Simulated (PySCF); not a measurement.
# C5H6N2O: runs on many settings

Aim: see how C5H6N2O (`CNC(=O)/C=C\C#N`) answers to the choice of functional, basis, grid and SCF options, and what happens with inputs that are wrong on purpose.

Programs: PySCF 2.14.0, with density-fitted response routines of our own. Each step states its level of theory. These are calculated values for one molecule in the gas phase, unless marked as measured. Atoms are numbered from 0 throughout.

## 1. The starting structure

14 atoms, charge 0, multiplicity 1; geometry from: GFN2-xTB.

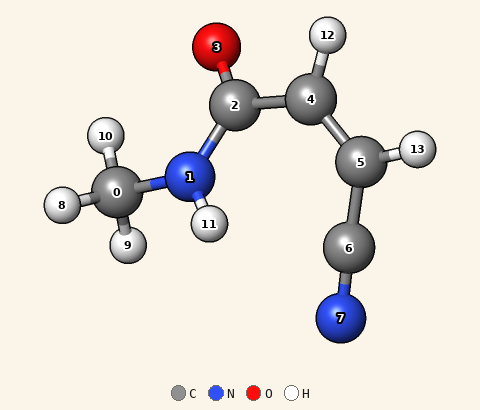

As it starts; carbon grey, nitrogen blue, oxygen red, hydrogen white, atoms numbered.

## 2. Indirect couplings: PBE0/cc-pVDZ

The job: settings as JSON, then the geometry in Å.

```
{"job": {"kind": "j", "xc": "PBE0", "basis": "cc-pVDZ", "scf": {"aux": "def2-universal-jkfit", "conv": 1e-06}}, "charge": 0, "multiplicity": 1}
C     -2.097797    -0.653593    -0.370753
N     -0.718863    -0.425405    -0.015414
C     -0.334071     0.634274     0.725356
O     -1.109168     1.443324     1.198081
C      1.130972     0.772900     0.969528
C      2.126851     0.424384     0.149968
C      1.973399    -0.224441    -1.090348
N      1.891387    -0.763257    -2.100654
H     -2.419521    -1.640975    -0.035793
H     -2.232609    -0.581036    -1.451379
H     -2.695377     0.111144     0.122594
H     -0.031026    -1.046674    -0.410546
H      1.357566     1.306403     1.882394
H      3.157580     0.642479     0.404801
```

Method: PBE0/cc-pVDZ indirect spin-spin coupling, non-relativistic, gas phase.

On the command line:

```bash
$ OMP_NUM_THREADS=1 python probes_run.py task.json out
```

One launch serves the whole session: the jobs run in the order shown.

Output:

```text
final grid: 121464 points
cycle   1  E = -378.2587512993  dE =  1.430e+00  |g| = 8.973e-01  |ddm| = 7.278e+00
cycle   2  E = -377.0537961129  dE =  1.205e+00  |g| = 2.447e+00  |ddm| = 3.910e+00
cycle   3  E = -378.4168971773  dE = -1.363e+00  |g| = 2.393e-01  |ddm| = 2.943e+00
cycle   4  E = -378.4246257221  dE = -7.729e-03  |g| = 1.823e-01  |ddm| = 6.080e-01
cycle   5  E = -378.4306992158  dE = -6.073e-03  |g| = 7.704e-02  |ddm| = 2.918e-01
cycle   6  E = -378.4320538063  dE = -1.355e-03  |g| = 1.732e-02  |ddm| = 1.131e-01
cycle   7  E = -378.4321091971  dE = -5.539e-05  |g| = 7.118e-03  |ddm| = 2.675e-02
cycle   8  E = -378.4321210263  dE = -1.183e-05  |g| = 1.925e-03  |ddm| = 1.080e-02
cycle   9  E = -378.4321219515  dE = -9.252e-07  |g| = 5.572e-04  |ddm| = 3.595e-03
converged SCF energy = -378.4321219515

Indirect spin-spin couplings (Hz)
  i      j    bonds     total        FC       PSO       DSO        SD
  0 C    1 N    1    -19.105   -18.531     0.024    -0.098    -0.500
  0 C    2 C    2      0.379     0.645    -0.247    -0.018         -
  0 C    3 O    3     -0.706    -1.152     0.442     0.004         -
  0 C    4 C    3      1.871     1.863     0.085    -0.078         -
  0 C    8 H    1    135.812   134.628     0.455     0.729         -
  0 C    9 H    1    136.439   135.271     0.432     0.736         -
  0 C   10 H    1    137.647   136.604     0.253     0.790         -
  0 C   11 H    2      3.159     3.230     0.383    -0.454         -
  0 C   12 H    4      0.715     0.842     0.232    -0.359         -
  0 C   13 H    5     -0.164    -0.060     0.205    -0.309         -
  1 N    2 C    1    -25.682   -28.728     3.216    -0.143    -0.026
  1 N    3 O    2      1.467     3.175    -2.946    -0.015     1.252
  1 N    4 C    2     -8.881    -8.860    -0.070    -0.011     0.059
  1 N    5 C    3      0.204     0.292     0.043    -0.008    -0.123
  1 N    6 C    4      0.271     0.208     0.060    -0.036     0.039
  1 N    7 N    5      0.379     0.291     0.023     0.003     0.062
  1 N    8 H    2      0.166     0.272    -0.141     0.046    -0.011
  1 N    9 H    2      0.914     1.011    -0.145     0.045     0.001
  1 N   10 H    2      1.514     1.737    -0.216     0.017    -0.025
  1 N   11 H    1    -87.349   -84.832    -1.873    -0.508    -0.136
  1 N   12 H    3     -1.167    -1.230    -0.122     0.171     0.013
  1 N   13 H    4      0.414     0.328    -0.064     0.130     0.020
  2 C    3 O    1      6.967    -4.318    11.413    -0.129         -
  2 C    4 C    1     83.851    85.048    -1.533     0.337         -
  2 C    5 C    2     -1.104    -1.194     0.064     0.026         -
  2 C    6 C    3      2.806     2.790    -0.053     0.069         -
  2 C    7 N    4      0.411     0.380    -0.024     0.009     0.046
  2 C    8 H    3      2.878     3.071     0.144    -0.336         -
  2 C    9 H    3      2.020     2.194     0.118    -0.293         -
  2 C   10 H    3      3.285     3.649    -0.520     0.156         -
  2 C   11 H    2      6.274     7.488    -0.899    -0.316         -
  2 C   12 H    2     -0.402    -0.161    -0.295     0.054         -
  2 C   13 H    3      8.223     8.359     0.197    -0.333         -
  3 O    4 C    2     -4.667    -3.765    -0.920     0.018         -
  3 O    5 C    3     -2.863    -1.992    -0.919     0.048         -
  3 O    6 C    4      0.610     0.550     0.032     0.027         -
  3 O    7 N    5      0.452     0.168     0.231    -0.015     0.068
  3 O    8 H    4     -0.613    -0.887     0.114     0.160         -
  3 O    9 H    4     -0.875    -1.124     0.103     0.146         -
  3 O   10 H    4      0.547     0.339     0.435    -0.227         -
  3 O   11 H    3      2.087     0.133     1.528     0.427         -
  3 O   12 H    3     -0.706    -0.627    -0.088     0.009         -
  3 O   13 H    4      0.347     0.344    -0.189     0.193         -
  4 C    5 C    1     96.064   104.786    -8.941     0.219         -
  4 C    6 C    2     -4.649    -4.821     0.165     0.006         -
  4 C    7 N    3     -3.183    -2.554     0.538     0.037    -1.205
  4 C    8 H    4     -0.523    -0.443     0.188    -0.268         -
  4 C    9 H    4     -1.019    -0.923     0.170    -0.266         -
  4 C   10 H    4     -0.435    -0.345     0.186    -0.276         -
  4 C   11 H    3     -0.045    -0.067    -0.162     0.183         -
  4 C   12 H    1    160.262   159.965    -0.631     0.929         -
  4 C   13 H    2     -7.131    -5.393    -1.335    -0.403         -
  5 C    6 C    1    103.106   105.110    -2.283     0.278         -
  5 C    7 N    2      5.347     4.086     0.353     0.066     0.841
  5 C    8 H    5      0.376     0.450     0.143    -0.217         -
  5 C    9 H    5      0.715     0.795     0.087    -0.166         -
  5 C   11 H    4     -0.170    -0.147    -0.359     0.336         -
  5 C   12 H    2     -3.220    -1.607    -1.248    -0.365         -
  5 C   13 H    1    162.985   161.955     0.136     0.893         -
  6 C    7 N    1    -17.800   -13.191     0.913    -0.019    -5.503
  6 C    8 H    6     -0.172    -0.125     0.077    -0.123         -
  6 C    9 H    6     -0.327    -0.295    -0.036     0.004         -
  6 C   11 H    5      0.181    -0.136    -0.538     0.855         -
  6 C   12 H    3     12.147    12.260     0.291    -0.405         -
  6 C   13 H    2     -1.210    -0.914    -0.181    -0.115         -
  7 N   11 H    6      0.278     0.136     0.402    -0.177    -0.083
  7 N   12 H    4      0.719     0.469    -0.029     0.179     0.100
  7 N   13 H    3     -2.360    -2.260    -0.370     0.208     0.062
  8 H    9 H    2    -10.471    -9.923     2.068    -2.616         -
  8 H   10 H    2    -12.001   -11.455     1.930    -2.476         -
  8 H   11 H    3      0.919     1.084     0.661    -0.827         -
  8 H   12 H    5      0.250     0.613     0.789    -1.153         -
  8 H   13 H    6     -0.490    -0.163     0.707    -1.034         -
  9 H   10 H    2    -12.153   -11.615     1.908    -2.446         -
  9 H   11 H    3      1.110     1.249     0.591    -0.730         -
  9 H   12 H    5     -0.336     0.101     0.927    -1.364         -
  9 H   13 H    6     -0.539    -0.207     0.681    -1.013         -
 10 H   11 H    3      7.576     8.578     2.502    -3.504         -
 10 H   12 H    5     -0.367    -0.010     0.751    -1.108         -
 10 H   13 H    6     -0.333     0.042     0.786    -1.160         -
 11 H   12 H    4     -0.538     0.041     1.068    -1.647         -
 11 H   13 H    5     -0.278     0.093     0.617    -0.988         -
 12 H   13 H    3      9.277     9.517     0.115    -0.355         -
```

Wall time 12 s (1 thread of AMD EPYC 9R45, shared host); peak memory 0.8 GiB.

This basis has no tight s functions, so the Fermi-contact terms are rough.

Couplings of 1 Hz or more, nine at most for each number of bonds, with means over like pairs (isotopes 13C, 1H, 15N, 17O):

```
   pair  bonds  J (Hz)  Fermi contact (Hz)  dihedral (°)
 C5–H13      1   163.0               162.0             –
 C4–H12      1   160.3               160.0             –
  C0–H8      1   136.6               135.5             –
  C5–C6      1   103.1               105.1             –
  C4–C5      1    96.1               104.8             –
 N1–H11      1   -87.3               -84.8             –
  C2–C4      1    83.9                85.0             –
  N1–C2      1   -25.7               -28.7             –
  C0–N1      1   -19.1               -18.5             –
  H8–H9      2   -11.5               -11.0             –
  N1–C4      2    -8.9                -8.9             –
 C4–H13      2    -7.1                -5.4             –
 C2–H11      2     6.3                 7.5             –
  C5–N7      2     5.3                 4.1             –
  O3–C4      2    -4.7                -3.8             –
  C4–C6      2    -4.6                -4.8             –
 C5–H12      2    -3.2                -1.6             –
 C0–H11      2     3.2                 3.2             –
 C6–H12      3    12.1                12.3          -177
H12–H13      3     9.3                 9.5             2
 C2–H13      3     8.2                 8.4           175
 H8–H11      3     3.2                 3.6             –
  C4–N7      3    -3.2                -2.6             –
  O3–C5      3    -2.9                -2.0          -148
  C2–C6      3     2.8                 2.8            -4
  C2–H8      3     2.7                 3.0             –
 N7–H13      3    -2.4                -2.3             –
```

The spin-dipole term was solved for some atoms only; pairs without it lack that part.

The response was solved for the nuclei of C, H, N alone, so couplings that need other nuclei can be missing.

Quadrupole couplings from the field gradients of the same density:

```
atom  isotope  eQq/h (MHz)     η
  O3      17O        9.030  0.14
  N1      14N       -4.310  0.08
  N7      14N       -3.828  0.03
```

## 3. J couplings: PBE0/6-31G

Same as in step 2 but for these lines:

```diff
@@ -1,2 +1,2 @@
-{"job": {"kind": "j", "xc": "PBE0", "basis": "cc-pVDZ", "scf": {"aux": "def2-universal-jkfit", "conv": 1e-06}}, "charge": 0, "multiplicity": 1}
+{"job": {"kind": "j", "xc": "PBE0", "basis": "6-31G", "scf": {"diis": false, "max_cycle": 96}}, "charge": 0, "multiplicity": 1}
 C     -2.097797    -0.653593    -0.370753
```

With the program's defaults for keys left out, this is: PBE0/6-31G indirect spin-spin coupling, non-relativistic, gas phase.

Output:

```text
final grid: 121464 points
cycle   1  E = -378.0980811930  dE =  1.527e+00  |g| = 9.066e-01  |ddm| = 4.038e+00
cycle   2  E = -376.7502138664  dE =  1.348e+00  |g| = 2.549e+00  |ddm| = 4.117e+00
cycle   3  E = -374.6630992771  dE =  2.087e+00  |g| = 3.865e+00  |ddm| = 6.178e+00
cycle   4  E = -355.1305034888  dE =  1.953e+01  |g| = 7.011e+00  |ddm| = 2.184e+01
cycle   5  E = -312.3862699432  dE =  4.274e+01  |g| = 7.882e+00  |ddm| = 4.470e+01
cycle   6  E = -279.9495703904  dE =  3.244e+01  |g| = 8.405e+00  |ddm| = 7.598e+01
cycle   7  E = -216.1355024454  dE =  6.381e+01  |g| = 7.668e+00  |ddm| = 8.323e+01
cycle   8  E = -187.2768070511  dE =  2.886e+01  |g| = 7.109e+00  |ddm| = 9.557e+01
cycle   9  E = -178.8331201918  dE =  8.444e+00  |g| = 7.482e+00  |ddm| = 8.742e+01
cycle  10  E = -185.7800219431  dE = -6.947e+00  |g| = 6.490e+00  |ddm| = 1.057e+02
[... 76 cycles left out ...]
cycle  87  E = -178.8387500980  dE =  6.927e+00  |g| = 7.473e+00  |ddm| = 1.061e+02
cycle  88  E = -185.7656859964  dE = -6.927e+00  |g| = 6.489e+00  |ddm| = 1.061e+02
cycle  89  E = -178.8387500980  dE =  6.927e+00  |g| = 7.473e+00  |ddm| = 1.061e+02
cycle  90  E = -185.7656859964  dE = -6.927e+00  |g| = 6.489e+00  |ddm| = 1.061e+02
cycle  91  E = -178.8387500980  dE =  6.927e+00  |g| = 7.473e+00  |ddm| = 1.061e+02
cycle  92  E = -185.7656859964  dE = -6.927e+00  |g| = 6.489e+00  |ddm| = 1.061e+02
cycle  93  E = -178.8387500980  dE =  6.927e+00  |g| = 7.473e+00  |ddm| = 1.061e+02
cycle  94  E = -185.7656859964  dE = -6.927e+00  |g| = 6.489e+00  |ddm| = 1.061e+02
cycle  95  E = -178.8387500980  dE =  6.927e+00  |g| = 7.473e+00  |ddm| = 1.061e+02
cycle  96  E = -185.7656859964  dE = -6.927e+00  |g| = 6.489e+00  |ddm| = 1.061e+02
SCF not converged, last energy = -185.7656859964
```

Wall time 12 s (1 thread of AMD EPYC 9R45, shared host); peak memory 0.54 GiB.

Why it failed: The SCF swings between two densities 6.93 Eh apart: plain iteration without DIIS overshoots. The remedy is to turn DIIS on. Numbers printed on the way are no properties of the molecule.

[end of part 1 of 2]
